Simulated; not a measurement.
# Ba on Al(110), longbridge start, 2x2 cell: work function, bands and core levels

Aim: how the adsorbate changes the work function, the valence spectrum and the core levels in Ba on Al(110), longbridge start, 2x2 cell. Spin–orbit coupling is left out of the bands throughout.

Calculated with an electronic-structure code; DFT, PBE, plane-wave PAW, default files, scalar-relativistic.

## (1) The structure

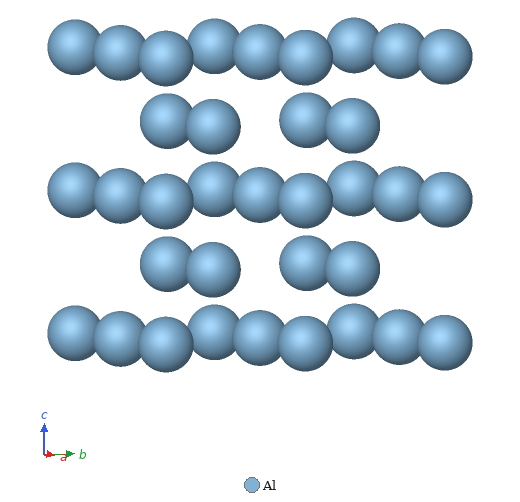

Start, viewed from the side, with the c axis up; aluminium light blue. 2×2×1 cells are drawn. Some periodic images of atoms are drawn too.

The cell holds 5 atoms: 5 Al. Cell: a = 4.040 Å, b = 2.857 Å, c = 20.713 Å, α = 90.0°, β = 90.0°, γ = 90.0°. It derives from Al. Vacuum lies along c.

## (2) The clean face

The clean face is the reference for what the added atoms change.

Input file input.yaml:

```yaml
crystal:
  lattice:
    - [4.04, 0.0, 0.0]
    - [0.0, 2.856711396, 0.0]
    - [0.0, 0.0, 20.713422792]
  atoms:
    - { symbol: Al, position: [0.0, 0.0, 0.637915951] }
    - { symbol: Al, position: [0.5, 0.5, 0.568957975] }
    - { symbol: Al, position: [0.0, 0.0, 0.5] }
    - { symbol: Al, position: [0.5, 0.5, 0.431042025] }
    - { symbol: Al, position: [0.0, 0.0, 0.362084049] }
kpoints:
  mp_grid: { grid: [10, 14, 1] }
scf:
  occupations: { method: fermi_dirac, width: 0.05 }
  n_extra_bands: 12
hamiltonian:
  xc: pbe
  pseudopotentials: { kind: paw }
output:
  forces: true
  write_potential: true
  volumetric_format: []
  dos:
    projected: true
    de: 0.05
    e_range: [-30, 12]
    method: { smearing: { sigma: 0.1, scheme: gaussian } }
efield:
  axis: 3
  dipole_correction: true
relax:
  f_tol: 0.03
  max_steps: 50
  constraints: [{ sites: [2, 3, 4] }]
```

Started as:

```bash
dft run input.yaml --threads 4 --pin off --max-ram 12288MiB --backend cpu --events-out ev --progress --plain --runs-dir out
```

Numbers of over 12 decimals in the logs are rounded to 6 here.

What it wrote:

```text
scf.n_extra_bands = 12 over 8 filled bands (N_el = 15.0): the run solves 20 bands
Engine: dft, x86_64-unknown-linux-gnu
Pseudopotentials: kind: paw
Pseudopotential: Al, paw, valence charge 3, recommended cutoff 420 eV (normal), Al.paw
Functional definition: PBE
  parameter kappa = 0.804
  parameter beta = 0.066725
  exchange = pbe_x(kappa = kappa, mu = beta*pi^2/3)
  correlation = pbe_c(beta = beta)
Crystal: 5 atoms, lattice volume = 239.056 Å³
Basis set: ecut = 420 eV, 4701 PW (Γ), exchange–correlation on 60×40×288 points (8 copies of the dense FFT grid, shifted against one another)
Bands: 20, of which v1, the nominal top of the filled ones, is band 8 counted from 1 (7 counted from 0)
Symmetry: 4 space group operations
k-points: 48 of 140
Non-local potential: Al, projectors of the file, l = 0: 2, l = 1: 2, l = 2: 1
PAW form: soft (Blöchl's): semilocal exchange-correlation on the pseudo side does not see the compensation charge
PAW one-centre angular grid: Al, 110 points (default); XC on 64 Gauss nodes
Initial density: superposition of atomic densities (neutral atoms: chi_scale 0, normalization atom), corrected by the library's trained network
Initial wavefunctions: pseudopotential atomic-orbital guess
Functional: x = pbe(κ = 0.804, μ = 0.219515), c = pbe(β = 0.066725)
SCF iter   1: F=—  HF=-2686.119539 eV  |F-HF|=—  |Δ(HF+E_count)|=         —  Δρ=1.16e-3  dr2=7.16e-3  ethr=1.77e-3  p=0.000 e·Å  D=2.99e-14 V/Å  ΔV_dip=-0.00 eV  dr2_dipole=3.52e-9  V_vac-E_F(+/−)=3.93/3.93 eV  ⟨swp⟩=8.6  Hψ=6964  notcnv=0  defer=47
efield: sawtooth ramp at fractional position 0.9500 (placed from the atoms, in the widest stretch of the axis that holds none; the zero of the levels goes with the place), width 0.1000; the density the first Hamiltonian is built on has a dipole p = 0.000 e·Å; the dipole correction subtracts the counter field D = 2.99e-14 V/Å, which shifts the + side's vacuum level by -0.00 eV against the − side's; the planar-averaged density in the ramp window peaks in size at 6.9e-5 e/Å³
preconditioner: auto → LDOS  [metal: Δε(μ)=0.082 eV  Ē_g=8.169 eV  σ=0.050 eV  W_gap=0.37  n_scr=20 (ndim 8)  ℏωp=9.3 eV  f_vac=0.499  D(μ)=1.21/eV (n_scr^D=6)  β→1.0]
SCF iter   2: F=—  HF=-2686.120031 eV  |F-HF|=—  |Δ(HF+E_count)|=   4.92e-4  Δρ=3.15e-4  dr2=1.13e-3  ethr=4.77e-5  p=0.000 e·Å  D=2.53e-6 V/Å  ΔV_dip=-0.00 eV  dr2_dipole=2.11e-8  V_vac-E_F(+/−)=3.91/3.91 eV  ⟨swp⟩=3.1  Hψ=2027  notcnv=0  defer=195
SCF iter   3: F=—  HF=-2686.120002 eV  |F-HF|=—  |Δ(HF+E_count)|=   2.91e-5  Δρ=1.07e-4  dr2=3.22e-4  ethr=7.50e-6  p=0.000 e·Å  D=3.58e-6 V/Å  ΔV_dip=-0.00 eV  dr2_dipole=6.91e-9  V_vac-E_F(+/−)=3.94/3.94 eV  ⟨swp⟩=1.9  Hψ=959  notcnv=0  defer=195
iter 4 did not close the SCF: its close was put off for the readings that it lacked (scf_convergence_deferred on its scf_iter line)
SCF iter   4: F=-2686.119968 eV  HF=-2686.119979 eV  |F-HF|=1.07e-5  |Δ(HF+E_count)|=   2.34e-5  Δρ=4.16e-5  dr2=1.68e-5  ethr=2.15e-6  p=0.000 e·Å  D=1.83e-7 V/Å  ΔV_dip=-0.00 eV  dr2_dipole=4.36e-10  V_vac-E_F(+/−)=3.93/3.93 eV  ⟨swp⟩=1.5  Hψ=871  notcnv=0  defer=195
iter 5 did not close the SCF: its close was put off for the readings that it lacked (scf_convergence_deferred on its scf_iter line)
SCF iter   5: F=-2686.119977 eV  HF=-2686.119977 eV  |F-HF|=2.89e-7  |Δ(HF+E_count)|=   1.55e-6  Δρ=1.11e-5  dr2=8.88e-7  ethr=1.12e-7  p=-0.000 e·Å  D=-7.28e-8 V/Å  ΔV_dip=0.00 eV  dr2_dipole=8.91e-13  V_vac-E_F(+/−)=3.93/3.93 eV  ⟨swp⟩=2.0  Hψ=983  notcnv=0  defer=195
SCF iter   6: F=-2686.119977 eV  HF=-2686.119977 eV  |F-HF|=8.59e-9  |Δ(HF+E_count)|=   1.55e-7  Δρ=1.70e-6  dr2=2.52e-8  ethr=5.92e-9  p=0.000 e·Å  D=1.47e-8 V/Å  ΔV_dip=-0.00 eV  dr2_dipole=2.36e-11  V_vac-E_F(+/−)=3.93/3.93 eV  ⟨swp⟩=13.7  Hψ=6765  notcnv=0
SCF 1 converged in 6 iterations: F = -2686.119977 eV  dr2 = 2.52e-8
  greatest PAW one-centre occupation: 0.486 electrons in one spin orbital (limit 2), on the Al atom at site 0 (counted from 0), in its partial waves of l = 0
relax step   1: F+E_penalty+E_count = -2686.11997722 eV  Δ(F+E_penalty+E_count) = +0.000e0 eV  max|allowed force component| = 2.312e-1 eV/Å  Δτ_max = 0.0000 Å  (6 SCF iters, dr2 threshold 2.25e-5 eV, accepted)
Initial density: handed on by an earlier stage of this run
Initial wavefunctions: those handed on with the density
iter 1 solved again at ethr=8.52e-5 eV; its pass at ethr=3.10e-3 eV (dr2=1.28e-2 eV) is discarded
SCF iter   1: F=—  HF=-2686.130650 eV  |F-HF|=—  |Δ(HF+E_count)|=         —  Δρ=1.25e-3  dr2=1.80e-2  ethr=8.52e-5  p=0.000 e·Å  D=6.49e-9 V/Å  ΔV_dip=-0.00 eV  dr2_dipole=3.64e-4  V_vac-E_F(+/−)=3.95/3.95 eV  ⟨swp⟩=2.2  Hψ=4997  notcnv=0  defer=211
efield: sawtooth ramp at fractional position 0.9500 (handed on by an earlier solve), width 0.1000; the density the first Hamiltonian is built on has a dipole p = 0.000 e·Å; the dipole correction subtracts the counter field D = 6.49e-9 V/Å, which shifts the + side's vacuum level by -0.00 eV against the − side's; the planar-averaged density in the ramp window peaks in size at 1.9e-6 e/Å³
eigensolver tolerance schedule calibrated: the retry pair's looser diagonalisation under-reported the residual by θ = 0.29 (0.19/decade); ethr = c·dr2/N_el runs at the constant in force after the calibration composes with the one it found (an armed cap, an earlier calibration), c = 2.9e-2
preconditioner: auto → LDOS  [metal: Δε(μ)=0.035 eV  Ē_g=8.217 eV  σ=0.050 eV  W_gap=0.17  n_scr=20 (ndim 8)  ℏωp=9.3 eV  f_vac=0.505  D(μ)=1.21/eV (n_scr^D=6)  β→1.0]
SCF iter   2: F=—  HF=-2686.129950 eV  |F-HF|=—  |Δ(HF+E_count)|=   7.00e-4  Δρ=9.30e-4  dr2=1.38e-2  ethr=3.48e-5  p=0.004 e·Å  D=3.35e-3 V/Å  ΔV_dip=-0.07 eV  dr2_dipole=3.40e-5  V_vac-E_F(+/−)=3.86/3.93 eV  ⟨swp⟩=2.1  Hψ=1500  notcnv=0  defer=211
SCF iter   3: F=—  HF=-2686.127579 eV  |F-HF|=—  |Δ(HF+E_count)|=   2.37e-3  Δρ=1.44e-4  dr2=3.76e-4  ethr=2.67e-5  p=-0.002 e·Å  D=-1.15e-3 V/Å  ΔV_dip=0.02 eV  dr2_dipole=1.05e-4  V_vac-E_F(+/−)=3.96/3.94 eV  ⟨swp⟩=2.4  Hψ=1300  notcnv=0  defer=211
SCF iter   4: F=—  HF=-2686.127764 eV  |F-HF|=—  |Δ(HF+E_count)|=   1.85e-4  Δρ=4.88e-5  dr2=3.88e-5  ethr=7.25e-7  p=-0.001 e·Å  D=-4.56e-4 V/Å  ΔV_dip=0.01 eV  dr2_dipole=1.78e-5  V_vac-E_F(+/−)=3.95/3.94 eV  ⟨swp⟩=2.4  Hψ=1279  notcnv=0  defer=211
SCF iter   5: F=-2686.127766 eV  HF=-2686.127766 eV  |F-HF|=2.83e-7  |Δ(HF+E_count)|=   1.84e-6  Δρ=9.88e-6  dr2=4.35e-7  ethr=6.45e-9  p=-0.001 e·Å  D=-7.66e-4 V/Å  ΔV_dip=0.02 eV  dr2_dipole=2.10e-10  V_vac-E_F(+/−)=3.96/3.94 eV  ⟨swp⟩=14.7  Hψ=7005  notcnv=0
SCF 2 converged in 5 iterations: F = -2686.127766 eV  dr2 = 4.35e-7
  greatest PAW one-centre occupation: 0.486 electrons in one spin orbital (limit 2), on the Al atom at site 4 (counted from 0), in its partial waves of l = 0
relax step   2: F+E_penalty+E_count = -2686.12776637 eV  Δ(F+E_penalty+E_count) = -7.789e-3 eV  max|allowed force component| = 7.217e-2 eV/Å  Δτ_max = 0.1059 Å  (5 SCF iters, dr2 threshold 3.34e-6 eV, accepted)
SCF iter   1: F=—  HF=-2686.129498 eV  |F-HF|=—  |Δ(HF+E_count)|=         —  Δρ=3.89e-4  dr2=1.83e-3  ethr=1.05e-4  p=-0.001 e·Å  D=-7.66e-4 V/Å  ΔV_dip=0.02 eV  dr2_dipole=4.94e-5  V_vac-E_F(+/−)=3.95/3.94 eV  ⟨swp⟩=2.9  Hψ=2610  notcnv=0  defer=206
efield: sawtooth ramp at fractional position 0.9500 (handed on by an earlier solve), width 0.1000; the density the first Hamiltonian is built on has a dipole p = -0.001 e·Å; the dipole correction subtracts the counter field D = -7.66e-4 V/Å, which shifts the + side's vacuum level by +0.02 eV against the − side's; the planar-averaged density in the ramp window peaks in size at 1.8e-6 e/Å³
preconditioner: auto → LDOS  [metal: Δε(μ)=0.084 eV  Ē_g=8.183 eV  σ=0.050 eV  W_gap=0.40  n_scr=20 (ndim 8)  ℏωp=9.3 eV  f_vac=0.502  D(μ)=1.20/eV (n_scr^D=6)  β→1.0]
SCF iter   2: F=—  HF=-2686.129416 eV  |F-HF|=—  |Δ(HF+E_count)|=   8.14e-5  Δρ=2.93e-4  dr2=1.80e-3  ethr=1.22e-5  p=-0.002 e·Å  D=-1.87e-3 V/Å  ΔV_dip=0.04 eV  dr2_dipole=4.84e-5  V_vac-E_F(+/−)=3.98/3.94 eV  ⟨swp⟩=2.5  Hψ=1768  notcnv=0  defer=206
SCF iter   3: F=—  HF=-2686.129140 eV  |F-HF|=—  |Δ(HF+E_count)|=   2.76e-4  Δρ=4.24e-5  dr2=3.10e-5  ethr=1.20e-5  p=-0.001 e·Å  D=-5.50e-4 V/Å  ΔV_dip=0.01 eV  dr2_dipole=7.82e-6  V_vac-E_F(+/−)=3.95/3.94 eV  ⟨swp⟩=1.9  Hψ=909  notcnv=0  defer=206
SCF iter   4: F=—  HF=-2686.129349 eV  |F-HF|=—  |Δ(HF+E_count)|=   2.09e-4  Δρ=2.29e-5  dr2=9.90e-6  ethr=2.07e-7  p=-0.001 e·Å  D=-6.30e-4 V/Å  ΔV_dip=0.01 eV  dr2_dipole=1.38e-6  V_vac-E_F(+/−)=3.95/3.94 eV  ⟨swp⟩=2.3  Hψ=1063  notcnv=0  defer=206
SCF iter   5: F=—  HF=-2686.129348 eV  |F-HF|=—  |Δ(HF+E_count)|=   1.23e-6  Δρ=6.53e-6  dr2=4.98e-7  ethr=6.60e-8  p=-0.001 e·Å  D=-6.02e-4 V/Å  ΔV_dip=0.01 eV  dr2_dipole=1.82e-8  V_vac-E_F(+/−)=3.95/3.94 eV  ⟨swp⟩=1.5  Hψ=862  notcnv=0  defer=206
SCF iter   6: F=-2686.129348 eV  HF=-2686.129348 eV  |F-HF|=1.70e-8  |Δ(HF+E_count)|=   7.66e-8  Δρ=1.76e-6  dr2=2.95e-8  ethr=6.67e-10  p=-0.001 e·Å  D=-5.95e-4 V/Å  ΔV_dip=0.01 eV  dr2_dipole=1.41e-9  V_vac-E_F(+/−)=3.95/3.94 eV  ⟨swp⟩=14.2  Hψ=6281  notcnv=0
SCF 3 converged in 6 iterations: F = -2686.129348 eV  dr2 = 2.95e-8
relax step   3: F+E_penalty+E_count = -2686.12934829 eV  Δ(F+E_penalty+E_count) = -1.582e-3 eV  max|allowed force component| = 9.191e-3 eV/Å  Δτ_max = 0.0261 Å  (6 SCF iters, accepted)
NSCF: frozen V_eff on 48 k-points
the search or the solves at the SCF's close seem to have found levels that the self-consistency loop had missed (the run counts 1). By its estimate they hold under 1e-12 electrons; where the run keeps them, the occupations were computed again with them
WARN: The output density's exchange-correlation potential varies sharply where the density is thin. Do not read a vacuum level from v_tot or v_xc, or from such a field of the output density. On a cell that repeats whose density bears no net charge and no dipole along the vacuum's axis use v_es (v_loc + v_h of the components); under efield.dipole_correction with no amplitude use v_es + v_field, which holds any externa [...]
SCF converged after 6 iterations
Free energy (F): -2686.129348 eV
Harris-Foulkes:  -2686.129348 eV  (|F-HF|=1.70e-8)
Internal energy: -2686.118474 eV  (E = F + TS)
E sigma→0 (E₀):  -2686.123911 eV
Entropy (-TS):   -0.010874 eV (-2.175 meV/atom)
Fermi energy:    0.254138 eV
Dipole field:    D = -0.000641 V/Å  (p = -0.000847 e·Å, saw-weighted, corrected)
Work function:   Φ+ = 3.9512 eV   Φ− = 3.9379 eV
Levels:          The Fermi level and band energies are counted from a zero that moves with the ramp; work functions are not
--- Per-component energies (eV) ---
  E_band       = -58.500524
  E_kinetic    = 107.408944
  E_local      = -2547.551005  (includes V_loc(G=0)·N_el)
  E_nonlocal   = 52.624563
  E_hartree    = 1243.384495
  E_xc         = -194.795620
  E_vxc        = -139.536821  (∫ρ·V_xc dr)
  E_paw        = -2336.535294  (= ΣΔE_a)
  E_vpaw       = -18.210691  (= ΣTr[D̂ρ^β])
  E_aug_tail   = -0.000011  (compensation charges beyond the density's cutoff)
  E_efield     = 0.000000  (sawtooth field / dipole correction)
  E_vefield    = -0.000167  (∫n·V_field dr)
  E_ewald      = 989.345453
  E_smearing   = -0.010874  (= −TS)
  E_closure    = -0.000000  (closes the sum)
  Σ components = -2686.129348   (vs F -2686.129348, Δ=0.00e0)
--- Forces (eV/Å), atoms counted from 1 ---
  atom   1  Al     0.00000000     0.00000000    -0.00053790
  atom   2  Al     0.00000000     0.00000000     0.00919120
  atom   3  Al     0.00000000     0.00000000    -0.15477723
  atom   4  Al     0.00000000     0.00000000    -0.07206202
  atom   5  Al     0.00000000     0.00000000     0.21816853
  max |Σ_I F_I| component: 1.74e-5 eV/Å
--- Band table (eV; the first three rows and the last of 48) ---
  k-point 0: bands = [... 4 lower, -2.2390, -0.8325, -0.6061, -0.5440, 0.9600, 1.9611, 2.2686, 3.5593, ... 8 higher]
  k-point 1: bands = [... 4 lower, -2.1544, -0.7464, -0.5216, -0.4605, 1.0451, 2.0457, 2.3444, 3.6160, ... 8 higher]
  k-point 2: bands = [... 4 lower, -1.9010, -0.5003, -0.2680, -0.2159, 1.2936, 2.2995, 2.4112, 2.5290, ... 8 higher]
  k-point 47: bands = [... 4 lower, -2.4293, -2.4273, -2.2389, -1.1171, -0.5273, 0.5844, 0.9245, 1.0878, ... 8 higher]
--- Relaxed structure (3 steps of the walk, 3 accepted, 0 SCFs on fresh bases) ---
  F+E_penalty+E_count = -2686.12934829 eV   max|allowed force component| = 9.191e-3 eV/Å
  atoms:
    - { symbol: Al, position: [0.0, 0.0, 0.634066] }
    - { symbol: Al, position: [0.5, 0.5, 0.568595] }
    - { symbol: Al, position: [0.0, 0.0, 0.5] }
    - { symbol: Al, position: [0.5, 0.5, 0.431042] }
    - { symbol: Al, position: [0.0, 0.0, 0.362084049] }
```

Elapsed: 8 s, on 4 threads of Intel Xeon 6975P-C (Granite Rapids), shared host; peak memory 0.63 GiB; 26 s of CPU time.

The steps of the relaxation:

```tsv
step	energy less that of the first step (eV)	largest force component (eV/Å)
1	0.0000	0.2312
2	-0.0078	0.0722
3	-0.0094	0.0092
```

The run keeps the 4 symmetry operations that it works with, so distortions that break them were not tested.

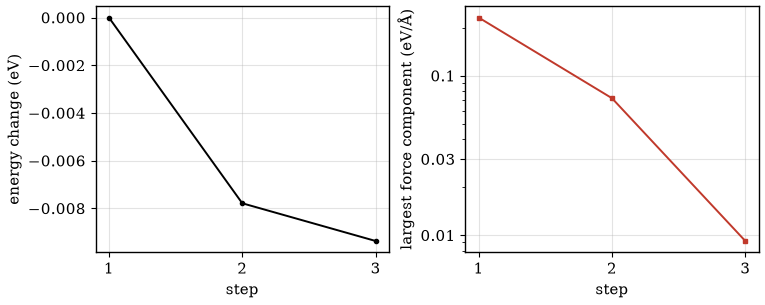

Energy and largest force along the relaxation.

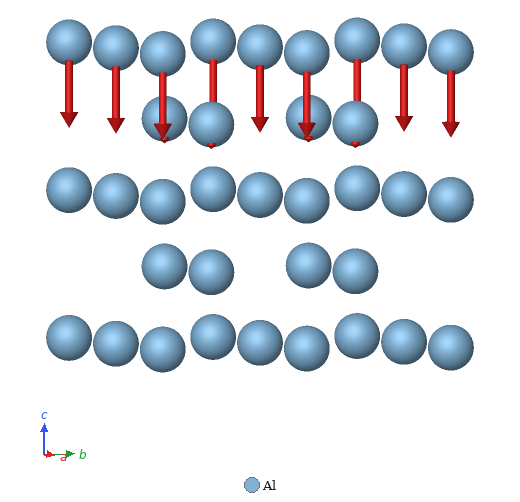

Displacements in the relaxation, exaggerated; the longest in the cell stands for 0.08 Å. 2×2×1 cells are drawn. Some periodic images of atoms are drawn too.

The atoms that moved most (Å):

```tsv
atom	dx	dy	dz	length
Al1	0.000	0.000	-0.080	0.080
Al2	0.000	0.000	-0.008	0.008
```

The relaxed structure:

```xyz
5
Lattice="4.0400 0.0000 0.0000 0.0000 2.8567 0.0000 0.0000 0.0000 20.7134" Properties=species:S:1:pos:R:3
Al    0.0000    0.0000   13.1337
Al    2.0200    1.4284   11.7776
Al    0.0000    0.0000   10.3567
Al    2.0200    1.4284    8.9284
Al    0.0000    0.0000    7.5000
```

This step gave:

```yaml
free_energy: -2686.1293 eV
energy_at_zero_smearing: -2686.1239 eV
smearing_term_ts: 0.01087 eV
fermi_energy: 0.2541 eV
symmetry_operations: 4
zero_of_energy: Fermi level
share_of_occupied_states_in_no_projected_shell: 0.0158 of the occupied states in the window
dos_at_the_fermi_level: 1.192 states/eV/cell
work_function_upper_face: 3.951 eV
work_function_lower_face: 3.938 eV
```

The planar mean, electrostatic potential oscillates, so the rows of the table below give means over windows of 2 Å about each position, cut where the curve ends. Its maxima inside the range that stand out by 2 % of the span (Å: eV): 8.9: -4.24, 10.4: -4.28, 11.8: -4.38. Its minima: 8.2: -5.26, 9.6: -5.28, 11.1: -5.35, 12.5: -5.78.

From the Fermi level. Planar mean, electrostatic potential against z; means over each step:

```tsv
z (Å)	planar mean, electrostatic potential (eV)
0	3.94
2	3.94
4	3.92
6	2.21
8	-4.28
10	-4.75
12	-4.98
14	-0.0800
16	3.88
18	3.95
20	3.95
```

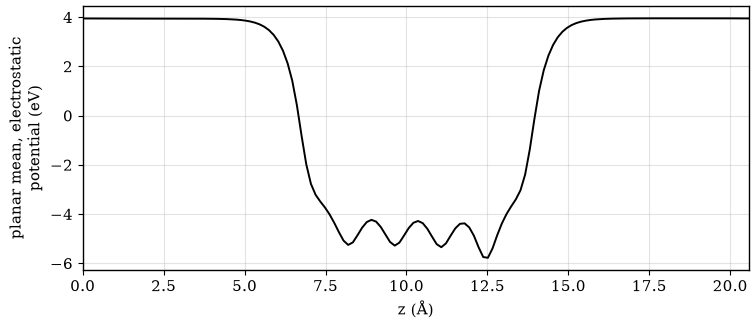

Planar mean, electrostatic potential, plotted against z.

Recipe: projected DOS times atomic cross section and asymmetry factor (linear light, 0° from the polarisation), occupied states only, Fermi edge at 300 K, a Lorentzian width of 0.2 eV growing by 0.05 eV per eV of binding energy, and a resolution of 0.15 eV. Each atom is damped by exp[−depth/(λ cos θ)], θ = 0° from the normal, λ from the universal curve. Curves are cut 10 eV under the photon energy, above any shell that the free atom's threshold puts out of reach, or at the lower edge of the window: 11.2 eV at 21.2 eV, 12.4 eV at 150 eV, 12.4 eV at 1486.7 eV and 12.4 eV at 8047.8 eV. Matrix elements of the solid and inelastic losses aren't modelled, nor non-dipole terms, which matter above 3 keV.

How the area divides among the shells (%):

```tsv
shell	21.2 eV	150 eV	1486.7 eV	8047.8 eV
Al 3s	81.9	47.7	87.5	98.1
Al 3p	18.1	52.3	12.5	1.9
```

Cross sections used, in Mb an electron:

```tsv
shell	21.2 eV	150 eV	1486.7 eV	8047.8 eV
Al 3s	0.15	0.028	3.5e-4	4.3e-6
Al 3p	0.070	0.018	4.0e-5	1.0e-7
```

The DOS rests on a finite mesh, so a small value at the Fermi level is uncertain. At the Fermi level the DOS is 1.19 states/eV a cell, and on the broadened curves Al 3p holds 66 % of the total there.

[end of part 1 of 4]

[Logs are printed without paths, hosts, clocks, repeated set-up lines and the standing remarks that a program may print on its own settings, such as how far it seeks lower states.]

[Hosts, paths, dates, database ids (printed as entryN), source tags and the programs' standing remarks are cut or masked in the printed files.]

[Maps of the electrostatic potential energy from the program leave out the sawtooth potential of an applied field or a dipole correction, so their vacuum need not be flat; work functions include it.]
